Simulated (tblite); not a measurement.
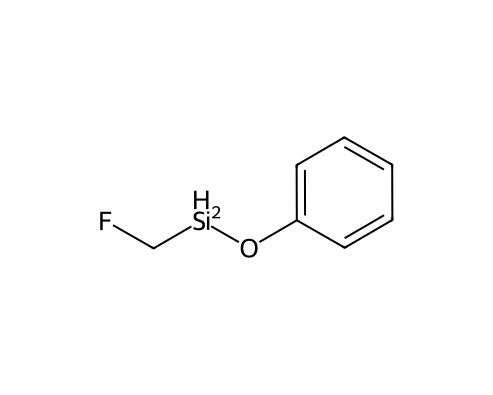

The picture comes from a calculation with tblite.

2D structure.

Transcribe the drawing into SMILES.

FC[SiH2]Oc1ccccc1

Give the formula, hydrogens included.

C7H9FOSi.

The GFN2-xTB harmonic vibrations run behind this (19 atoms in its input) needed 0.85 s (wall time) on one thread of Arm Neoverse V1, with a peak memory of 0.18 GiB. The host was shared, so the time is rough.
